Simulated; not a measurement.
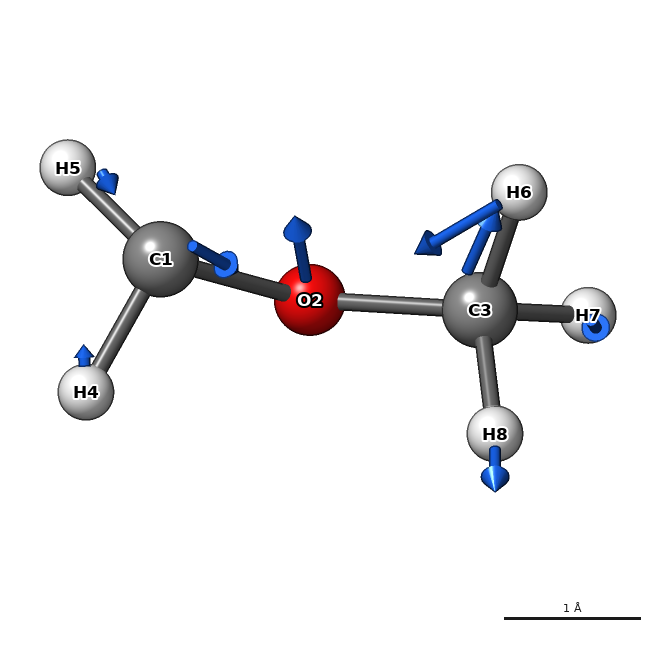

Arrows show the forces on the atoms, 1 Å of arrow for 1 eV/Å; forces under a tenth of the largest aren't drawn. The species has charge −1 and is a spin singlet. Level of theory: PBE-D4/def2-TZVPPD.

**On which atom is the force largest, and how large is it?**

On H6: 0.80 eV/Å.

**Which bond do the forces act along most?**

C3–H6, now 1.139 Å: the forces pull its atoms together, so a first step downhill shortens it.

List the force components in the frame of the picture (x right, y up, z towards the viewer), in eV/Å.

```
atom     Fx     Fy     Fz
  C1   0.34  −0.19  −0.52
  O2  −0.08   0.47   0.53
  C3   0.22   0.50   0.32
  H4  −0.01   0.17   0.01
  H5   0.10  −0.17   0.13
  H6  −0.63  −0.37  −0.33
  H7   0.06  −0.09  −0.51
  H8   0.00  −0.31   0.38
```

The run behind this (8 atoms in its input) took 2.3 s on 2 threads of Arm Neoverse V2. The command was `dft run in.yaml --threads 2 --pin off --events-out ev --progress --plain --max-ram 3481MiB`. The host was shared, and the program was a development build.
